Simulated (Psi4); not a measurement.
# HSE06/def2-SVP run of CH7BGe (SMILES C[BH][GeH3])

What is the energy change on altering one bond length of CH7BGe at HSE06/def2-SVP? 

The results are computed with Psi4 1.11.

### Step 1. The structure to begin with

CH7BGe: 10 atoms, total charge 0, spin state singlet. SMILES: `C[BH][GeH3]`. The shape is that of a PBE0-D4/def2-TZVP optimisation.

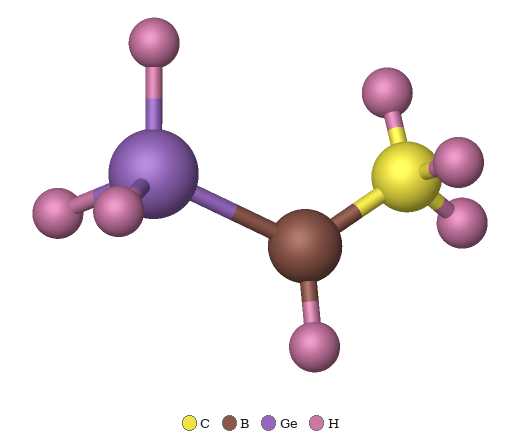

Viewed from a chosen angle; carbon yellow, boron brown, germanium purple, hydrogen pink.

### Step 2. Energy and gradient at HSE06/def2-SVP

calc.dat

```
memory 1600 mb

molecule {
  0 1
  C
  B 1 r2
  Ge 2 r3 1 a3
  H 1 r4 2 a4 3 d4
  H 1 r5 4 a5 2 d5
  H 1 r6 4 a6 5 d6
  H 2 r7 1 a7 6 d7
  H 3 r8 2 a8 7 d8
  H 3 r9 8 a9 2 d9
  H 3 r10 9 a10 8 d10

  r2 = 1.547969
  r3 = 2.065902
  a3 = 123.51027
  r4 = 1.092554
  a4 = 114.67879
  d4 = -152.38016
  r5 = 1.105837
  a5 = 105.3397
  d5 = 112.34575
  r6 = 1.091215
  a6 = 110.44558
  d6 = 114.08123
  r7 = 1.199793
  a7 = 119.2807
  d7 = 161.43331
  r8 = 1.543995
  a8 = 109.35929
  d8 = -68.15877
  r9 = 1.54207
  a9 = 107.12317
  d9 = 123.77254
  r10 = 1.541777
  a10 = 107.70227
  d10 = -114.11407
  symmetry c1
  no_reorient
  no_com
}

set {
  basis                def2-SVP
  reference            rks
  puream               true
  e_convergence        1e-09
  d_convergence        1e-08
  scf_type             pk
  dft_radial_points    99
  dft_spherical_points 590
}

gradient('hse06')
```

The run is started by

```sh
psi4 -n 1 calc.dat calc.out
```

calc.out, shortened:

```text
[...]
  Running in c1 symmetry.
[...]
  Nuclear repulsion =  160.491314283723256
[...]
  Multiplicity = 1
[...]
  Nalpha       = 25
  Nbeta        = 25
[...]
    Number of basis functions: 95
[...]
   @RKS iter   1: -2141.82499017680311   -1.97337e+00   2.60771e-02 ADIIS/DIIS
[...]
   @RKS iter  11: -2143.47414802857747   -2.31921e-11   7.46541e-09 DIIS
[...]
    Orbital Energies [Eh]
    ---------------------
    Doubly Occupied:
       1A   -399.030293     2A    -49.865713     3A    -44.352744
       4A    -44.352580     5A    -44.352210     6A    -10.208345
       7A     -6.795215     8A     -6.248803     9A     -4.403490
      10A     -4.403117    11A     -4.401675    12A     -1.198236
      13A     -1.197994    14A     -1.195778    15A     -1.194971
      16A     -1.194928    17A     -0.711110    18A     -0.552508
      19A     -0.459053    20A     -0.414306    21A     -0.405537
      22A     -0.346971    23A     -0.326297    24A     -0.314880
      25A     -0.272793
[...]
  @RKS Final Energy: -2143.47414802857747
   => Energetics <=
    Nuclear Repulsion Energy =            160.4913142837232556
    One-Electron Energy =               -3302.5864007610825865
    Two-Electron Energy =                1067.9033291746450232
    DFT Exchange-Correlation Energy =     -69.2823907258625269
    Empirical Dispersion Energy =           0.0000000000000000
    VV10 Nonlocal Energy =                  0.0000000000000000
    Total Energy =                      -2143.4741480285770194
[...]
 Multipole Moments:
 ------------------------------------------------------------------------------------
     Multipole            Electronic (a.u.)      Nuclear  (a.u.)        Total (a.u.)
 ------------------------------------------------------------------------------------
 L = 1.  Multiply by 2.5417464519 to convert [e a0] to [Debye]
 Dipole X            :          0.1689380           -0.2370525           -0.0681146
 Dipole Y            :         -5.9244104            6.2087489            0.2843385
 Dipole Z            :          8.6274818           -9.1013804           -0.4738986
 Magnitude           :                                                    0.5568374
[...]
  -Total Gradient:
     Atom            X                  Y                   Z
    ------   -----------------  -----------------  -----------------
       1       -0.000543166130     0.000246939656    -0.001778214198
       2        0.000004640442     0.004331352372     0.000593351849
       3        0.000023386284    -0.000224409458     0.000017564402
       4       -0.002303927974    -0.004655971156     0.002137064020
       5        0.004310099533    -0.000367638949     0.000598321576
       6       -0.001744762292     0.004751539494     0.002469309226
       7        0.000323615599    -0.005226610151    -0.003119349177
       8       -0.000708626480     0.000205918800    -0.000576934858
       9        0.000055380557     0.000820100915     0.000367530513
      10        0.000581076763     0.000114536061    -0.000714955847
[...]
```

Wall time 60 s (1 thread of Intel Xeon 6975P-C (Granite Rapids), shared host); peak memory 0.87 GiB.

### Step 3. The distorted shape: the energy at HSE06/def2-SVP

run_ase.py

```python
import numpy as np
from ase.calculators.psi4 import Psi4
from ase import Atoms

atoms = Atoms(['C', 'B', 'Ge', 'H', 'H', 'H', 'H', 'H', 'H', 'H'], positions=[
    [-0.830671, 0.897747, -0.191072],
    [0.366729, -0.073253, -0.331072],
    [1.491929, -0.734853, 1.270228],
    [-1.972600, 0.748500, -1.357000],
    [-0.366671, 1.887047, -0.360972],
    [-1.296471, 0.948447, 0.794428],
    [0.706629, -0.431953, -1.424372],
    [1.299029, -2.257653, 1.436928],
    [1.109829, -0.079153, 2.612628],
    [3.001129, -0.508553, 1.050728],
])
calc = Psi4(atoms=atoms, method='hse06', basis='def2-SVP', memory='1600MB', num_threads=1, charge=0, multiplicity=1, label='ch7bge', reference='rks')
calc.psi4.set_options({'puream': True, 'e_convergence': 1e-09, 'd_convergence': 1e-08, 'scf_type': 'pk', 'dft_radial_points': 99, 'dft_spherical_points': 590})
atoms.calc = calc

print(f'energy: {atoms.get_potential_energy():.6f} eV')
```

The run is started by

```sh
python run_ase.py
```

ch7bge.dat, shortened:

```text
[...]
  Running in c1 symmetry.
[...]
  Nuclear repulsion =  158.716767587452040
[...]
  Multiplicity = 1
[...]
  Nalpha       = 25
  Nbeta        = 25
[...]
    Number of basis functions: 95
[...]
   @RKS iter   1: -2141.68768843927455   -1.99096e+00   2.61600e-02 DIIS/ADIIS
[...]
   @RKS iter  12: -2143.40050302489544   -2.72848e-12   4.52368e-09 DIIS
[...]
    Orbital Energies [Eh]
    ---------------------
    Doubly Occupied:
       1A   -399.035761     2A    -49.871138     3A    -44.358148
       4A    -44.357986     5A    -44.357690     6A    -10.248760
       7A     -6.799622     8A     -6.254238     9A     -4.408839
      10A     -4.408467    11A     -4.407285    12A     -1.203568
      13A     -1.203317    14A     -1.201356    15A     -1.200431
      16A     -1.200365    17A     -0.696303    18A     -0.555203
      19A     -0.462306    20A     -0.412159    21A     -0.355197
      22A     -0.346024    23A     -0.329999    24A     -0.318862
      25A     -0.269390
[...]
  @RKS Final Energy: -2143.40050302489544
   => Energetics <=
    Nuclear Repulsion Energy =            158.7167675874520398
    One-Electron Energy =               -3298.8344053177233945
    Two-Electron Energy =                1065.8981560112588340
    DFT Exchange-Correlation Energy =     -69.1810213058831209
    Empirical Dispersion Energy =           0.0000000000000000
    VV10 Nonlocal Energy =                  0.0000000000000000
    Total Energy =                      -2143.4005030248954426
[...]
 Multipole Moments:
 ------------------------------------------------------------------------------------
     Multipole            Electronic (a.u.)      Nuclear  (a.u.)        Total (a.u.)
 ------------------------------------------------------------------------------------
 L = 1.  Multiply by 2.5417464519 to convert [e a0] to [Debye]
 Dipole X            :          7.9675122           -8.1401262           -0.1726140
 Dipole Y            :         -5.3557697            5.6510048            0.2952351
 Dipole Z            :          5.6257223           -5.7256953           -0.0999730
 Magnitude           :                                                    0.3563060
[...]
```

Standard output:

```text
energy: -58324.898493 eV
```

It took 41 s on 1 thread of Intel Xeon 6975P-C (Granite Rapids), shared host; peak memory 0.91 GiB.

### Step 4. Summary of results

At HSE06/def2-SVP:

| quantity | value |
| --- | --- |
| first shape: total energy | -2143.47415 Eh |
| first shape: dipole moment | 1.42 D |
| first shape: HOMO energy | -7.42 eV |
| first shape: LUMO energy | -2.08 eV |
| first shape: HOMO–LUMO gap | 5.35 eV |
| first shape: largest force on an atom | 0.313 eV/Å |
| distorted shape: total energy | -2143.40050 Eh |
| distorted shape: dipole moment | 0.91 D |
| distorted shape: HOMO energy | -7.33 eV |
| distorted shape: LUMO energy | -2.33 eV |
| distorted shape: HOMO–LUMO gap | 5.00 eV |
| energy change with the C1–H4 bond stretched from 1.093 to 1.639 Å | 2.004 eV |

In words: With the C1–H4 bond stretched from 1.093 to 1.639 Å the energy rises by 2.00 eV (46 kcal/mol). The first shape isn't relaxed at this level, so the change isn't measured from a minimum. The largest force (first shape) is 0.31 eV/Å: the shape isn't a stationary point for this species at this level.
